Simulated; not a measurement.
# TaN/MgO/RuAl: predicting the conductance of a thicker barrier

How it was computed: unnamed code, plane waves with PAW datasets, PBE. Interfaces are relaxed in a short slab (with D3(BJ) where the barrier is layered), set between ideal electrode layers that go on as semi-infinite leads, and the zero-bias conductance G at 300 K comes from T(E) on a typed mesh. The error is the largest of the program's estimates from energy step, mesh, the leads' potential steps and neutrality; its separate bound for narrow resonances between the energies solved isn't counted and can be far larger. The lower electrode is TaN (rock salt 001), the upper RuAl (B2 001) and the barrier MgO (rock salt 001), on a net of side 3.065 Å; d is the distance between the electrodes' last planes.

What is known so far:

```tsv
planes in the barrier	d (Å)	G (S/m²)	error (%)	lead step (meV)
2	6.49	6.76e12	49	16
3	8.60	2.58e11	26	17
4	10.71	1.63e10	68	18
5	12.83	1.52e9	50	17
6	14.94	2.63e8	71	17
7	17.05	6.02e7	80	17
9	21.28	4.06e6	89	17
```

Q: A further run has 10 planes, d = 23.40 Å. Fit G ∝ exp(−βd) to the rows shown and predict its conductance.

Working: Take y = ln G: 29.54, 26.27, 23.51, 21.14, 19.39, 17.91 and 15.22. The means are d = 13.13 Å and y = 21.86; Σ(Δd Δy) = −148.87 and Σ(Δd)² = 155.62, so the slope is −0.957 Å⁻¹ (β = 0.957 Å⁻¹). At d = 23.40 Å, y = 21.86 − 0.957 × 10.27 = 12.03, or G = 1.68e5 S/m².

Check: The run gave 1.13e6 S/m², with an error estimate of 95 % and a lead step of 17 meV. The prediction is 0.148 times that, too low by a factor of 6.7. Step by step the slopes are 1.55, 1.31, 1.12, 0.83, 0.70, 0.64 and 0.60 Å⁻¹, falling with thickness. How much of this is a real bend and how much error of the rows wasn't traced.

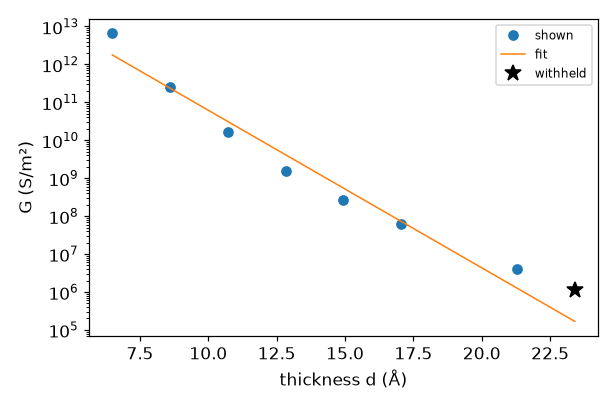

Fit and withheld run.

**Limits.** The interfaces are ideal, one cell wide, strained to a common net and relaxed from one registry with their symmetry kept. PBE's gaps are too small, so true decay constants are likely larger where the Fermi level lies deep in a gap. No spin-orbit coupling, phonons, disorder or image charges enter. The rows shown are chosen by tests on error estimates (under 100 to 120 %), lead steps (under 150 meV, though the program warns over 25), intact interfaces and, for fits, a steady trend in the rows shown; the data set holds 414 series of this kind, and not all pass.

Measured cost of this study's runs, whether or not they are used above (PBE, cutoff 420 eV), all on 4 threads of Arm Neoverse V1, shared host:

| run | formula | atoms | k-mesh | wall time |
| --- | --- | --- | --- | --- |
| cell relaxation | TaN | 4 | 12×12×7 | 6.3 s |
| cell relaxation | AlRu | 2 | 12×12×11 | 3.7 s |
| relaxation of atoms | Mg2Ta2AlRuN2O2 | 20 | 8×8×1 | 2 min |
| SCF and transmission | Mg2Ta12Al7Ru8N12O2 | 43 | 10×10×1 | 8.4 min |
| SCF and transmission | Mg3Ta12Al7Ru8N12O3 | 45 | 10×10×1 | 9.4 min |
| SCF and transmission | Mg4Ta12Al7Ru8N12O4 | 47 | 10×10×1 | 10 min |
| SCF and transmission | Mg5Ta12Al7Ru8N12O5 | 49 | 10×10×1 | 13 min |
| SCF and transmission | Mg6Ta12Al7Ru8N12O6 | 51 | 10×10×1 | 12 min |
| SCF and transmission | Mg7Ta12Al7Ru8N12O7 | 53 | 10×10×1 | 13 min |
| SCF and transmission | Mg9Ta12Al7Ru8N12O9 | 57 | 10×10×1 | 15 min |
| SCF and transmission | Mg10Ta12Al7Ru8N12O10 | 59 | 10×10×1 | 15 min |

[Logs are printed without paths, hosts, clocks, repeated set-up lines and the standing remarks that a program may print on its own settings, such as how far it seeks lower states.]
